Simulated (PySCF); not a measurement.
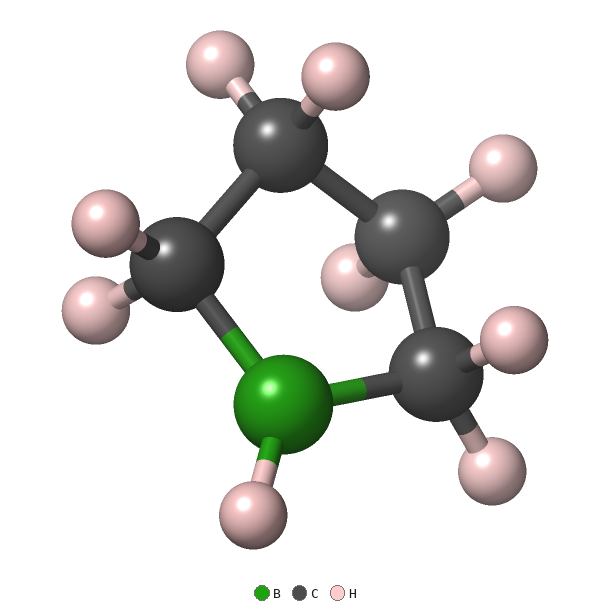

The picture comes from a calculation with PySCF.

Every bond is drawn as one stick, whatever its order.

Identify the structure.

It has 14 atoms: 4 carbon, 9 hydrogen and 1 boron (C4H9B). Its SMILES string is `B1CCCC1`. Independent rings (smallest set): 1 of 5 members. Among its groups: B–H bond. The point group is C2. Coordination: 1 B trigonal planar; 4 C tetrahedral.

Timing: the PBE0-D3(BJ)/def2-SVP geometry optimisation behind this (14 atoms in its input) took 48 s of wall time on one thread (processor not recorded).
